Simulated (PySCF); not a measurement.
**C$_{7}$H$_{6}$FO (SMILES OCc1c[c]ccc1F) (doublet): density, localisation and related maps**

```yaml
atoms:
  - { symbol: O, position_ang: [-2.7309, -0.6602, -0.0559] }
  - { symbol: C, position_ang: [-1.8450, 0.3883, -0.3431] }
  - { symbol: C, position_ang: [-0.3914, 0.0313, -0.1441] }
  - { symbol: C, position_ang: [0.0357, -1.2988, -0.1469] }
  - { symbol: C, position_ang: [1.3631, -1.5432, 0.0329] }
  - { symbol: C, position_ang: [2.3277, -0.5965, 0.2136] }
  - { symbol: C, position_ang: [1.9166, 0.7344, 0.2104] }
  - { symbol: C, position_ang: [0.5745, 1.0149, 0.0356] }
  - { symbol: F, position_ang: [0.1827, 2.3122, 0.0459] }
  - { symbol: H, position_ang: [-2.6434, -0.8998, 0.8738] }
  - { symbol: H, position_ang: [-2.0139, 0.6359, -1.3970] }
  - { symbol: H, position_ang: [-2.0797, 1.2816, 0.2546] }
  - { symbol: H, position_ang: [-0.6899, -2.0835, -0.2993] }
  - { symbol: H, position_ang: [3.3668, -0.8480, 0.3531] }
  - { symbol: H, position_ang: [2.6226, 1.5393, 0.3444] }
```

Geometry: GFN2-xTB.

All numbers below come from UKS B3LYP, pcH-1 on C F H O, non-relativistic, mean-field spin-orbit, GIAO in PySCF 2.14.0, density-fitted response routines.

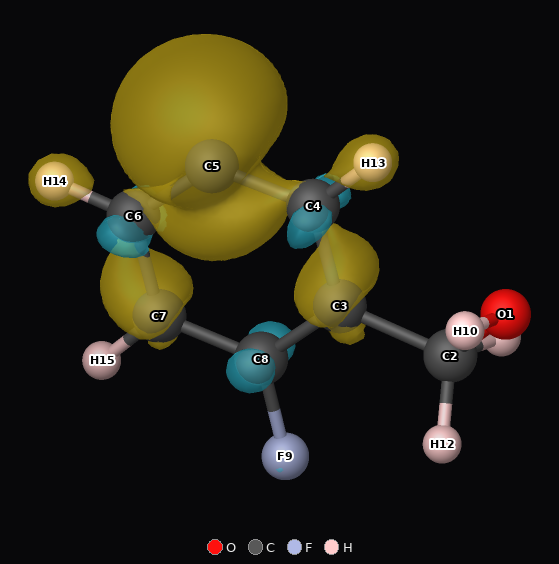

Figure 1. Isosurfaces of the spin density (α minus β) at +0.02 (yellow) and −0.02 e/Å³ (cyan), seen at a tilt.

Q: Which atoms carry the spin?

A: The unpaired spin (1 electron) lies mostly on C5 (about 0.8), in electrons by Hirshfeld's partition.

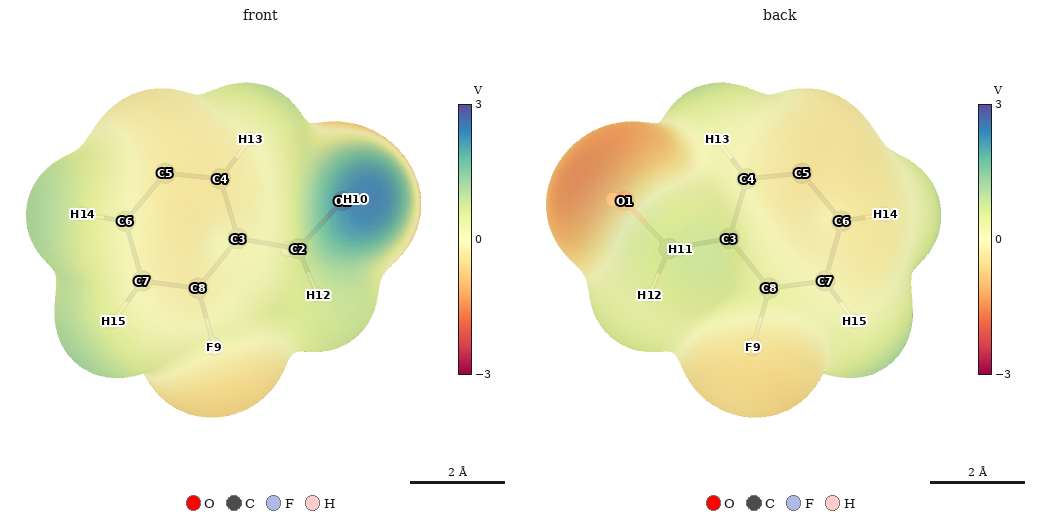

Figure 2. The electrostatic potential painted on the density surface at 0.002 e/bohr³, seen from the front and from behind; the colour scale runs from red (negative) to blue (positive).

Q: Where is the surface potential most negative and most positive?

A: The most negative region (about −1.5 V) lies over O1, the most positive (about +2.4 V) over H10. O1 is a likely acceptor of a hydrogen bond.

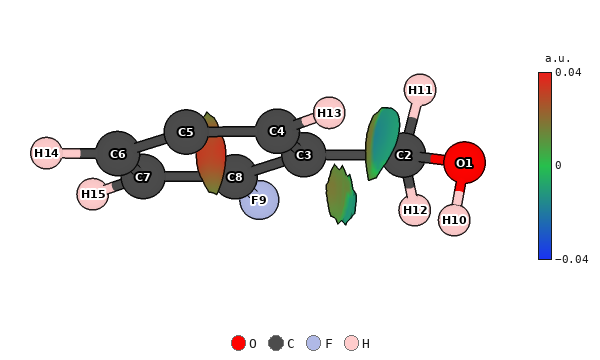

Figure 3. Non-covalent interaction (NCI) plot: the surface where the reduced density gradient is 0.6, for densities under 0.05 a.u., coloured by sign(λ₂)ρ; seen from one side.

Q: What holds or crowds the atoms apart from the covalent bonds?

A:
- Between O1 and C2 on one side and C4 and H13 on the other: a weak contact, attractive (blue-green) on one side and crowded (olive to red) on the other
- Between H12 and C2 on one side and F9 and C8 on the other: a weak contact, attractive (blue-green) on one side and crowded (olive to red) on the other
- Inside the ring or cage of C3, C4, C5, C6, C7 and C8: steric crowding (red)

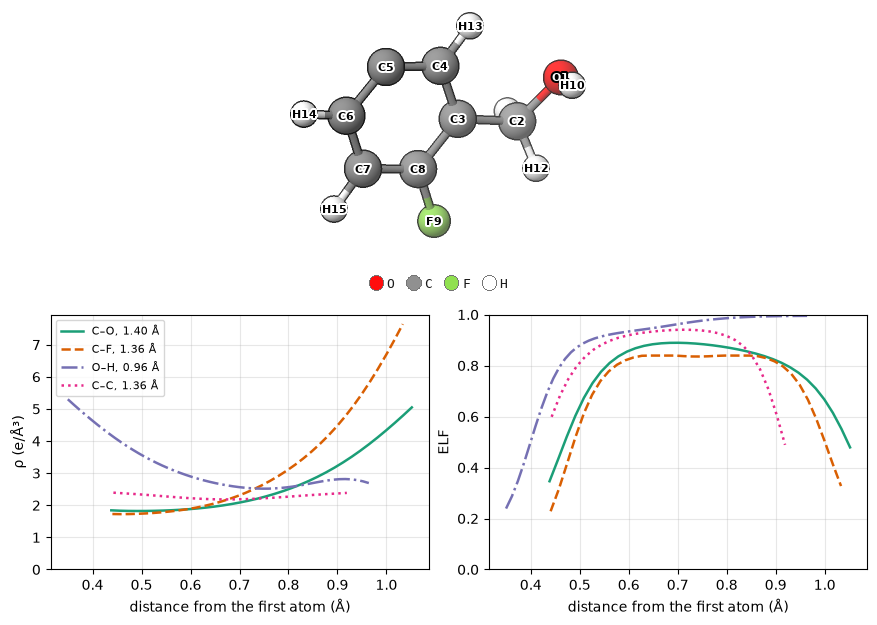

Figure 4. Total electron density and electron localisation function along straight lines between neighbouring atoms. The curves leave out the atomic cores. The structure is drawn too.

Q: Compare the contacts.

A: C–O (1.40 Å): ρ at the midpoint is about 2.1 e/Å³, with its minimum of 1.8 e/Å³ about 0.5 Å from C; the ELF peaks at about 0.90 between the atoms: a shared but strongly polarised pair.
C–F (1.36 Å): the density is about 2.2 e/Å³ at the midpoint, with its minimum of 1.7 e/Å³ about 0.5 Å from C; the ELF peaks at about 0.85 between the atoms, as expected for a polar covalent bond.
O–H (0.96 Å): the density is about 3.7 e/Å³ at the midpoint; the ELF climbs to about 1 towards the hydrogen, as it does in any bond to H; an ordinary covalent bond to hydrogen.
C–C (1.36 Å): the density is about 2.2 e/Å³ at the midpoint; the ELF peaks at about 0.95 between the atoms (a covalent bond).

The PySCF run behind this (15 atoms in its input) needed 87 s of wall time on one thread of Arm Neoverse V1, with a peak memory of 0.97 GiB. The host was shared, so the time is rough.
